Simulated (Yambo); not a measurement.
System: HPbNO4, space group P1 (No. 1), 7 atoms in the cell; a = 4.28 Å, b = 5.61 Å, c = 5.67 Å, α = 100.02°, β = 111.92°, γ = 111.82°. Starting point: PBE, PseudoDojo 0.4.1 SR PBE standard, no spin polarisation, no spin-orbit coupling, 4×4×4 k mesh, 1143 eV cutoff, fixed occupations (Yambo). Many-body step: HF with cutoff of exchange and Vxc 84 Ry.

In PBE the smallest gap over these k points is 2.86 eV, with direct gaps of 3.16 eV at M, 3.20 eV at Z and 3.73 eV at L.

> What does HF give?

Over the k points that were corrected, the smallest gap goes from 2.86 eV in PBE (M to (0.25, 0.25, −0.50)) to 11.09 eV in HF (Z to L), a change of +8.23 eV (+287 %). Counted from the valence top, the lowest empty level moves by +8.71 eV at M, +8.97 eV at Z and +8.01 eV at L; over the 36 points that were corrected the shifts run from +8.01 to +9.27 eV: a spread of 1.26 eV on a mean of 8.88 eV, so one scissor shift doesn't describe this level. Only two empty levels a point were corrected, so a higher one could drop under them. At Γ two empty levels change order: the one that is lowest in PBE moves by +9.51 eV. At (0.00, 0.00, 0.25) two empty levels change order: the one that is lowest in PBE moves by +9.46 eV. At Y two empty levels change order: the one that is lowest in PBE moves by +9.40 eV. The top filled level also moves against the valence top, by −1.89 eV at Γ.

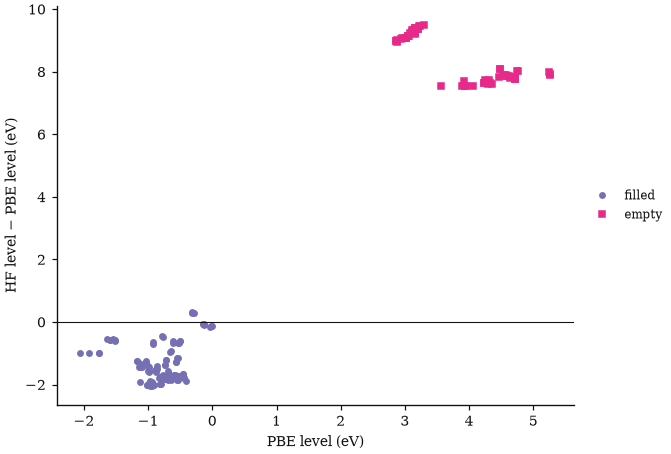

Change of each level from PBE to HF against its PBE energy, both sets counted from their own valence top.

```
k point  PBE direct gap (eV)  HF direct gap (eV)
      M                 3.16               11.98
      Z                 3.20               11.84
      L                 3.73               13.29
```

Hartree-Fock has no screening and overstates gaps by far. The k mesh is coarse (spacing up to 0.45 Å⁻¹), so the values aren't converged. The potentials hold a filled d shell without the s and p states of that shell, which can shift GW gaps by tenths of an eV, either way. Spin-orbit coupling is left out, which matters for Pb. The cell was built by a generator and needn't be a form met in nature.

Cost: a run of the Yambo calculation behind this (7 atoms in its input) took 2.9 min (wall time) on one thread of Intel Xeon Platinum 8375C (Ice Lake). The host was shared with other jobs. The ground-state run before it isn't counted.
